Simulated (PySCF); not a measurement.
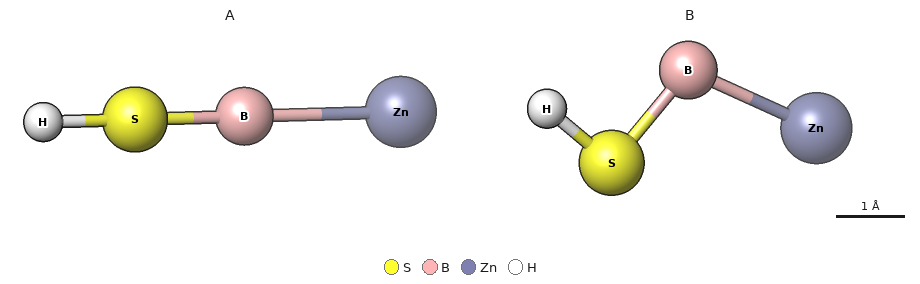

Two geometries of ZnBHS, drawn at one scale. One is the start of a relaxation, the other its converged end. The picture is a ball-and-stick view, seen at a tilt.

Theory: PySCF, RKS PBE0-D4/def2-TZVP, density fitting. 

Which geometry has the lower energy?

Structure B is the relaxed one. The largest move after the best rigid fit is that of the B atom, 0.75 Å. By element the largest moves are B 0.75 Å, Zn 0.74 Å, H 0.72 Å, S 0.72 Å. Among the contacts that change: B–Zn 2.503 → 2.271 Å, H–S 1.467 → 1.349 Å, B–S 1.750 → 1.805 Å. Among the angles between lasting bonds that change: B–S–H 179.9° → 92.8°, S–B–Zn 179.9° → 107.2°. Over 23 geometry steps the energy falls by 147.3 kJ/mol.

Timing: the PBE0-D4/def2-TZVP run behind this (4 atoms in its input) needed 2 min of wall time on 2 threads of AMD EPYC 7B13. The host was shared with other jobs, which can slow a run.
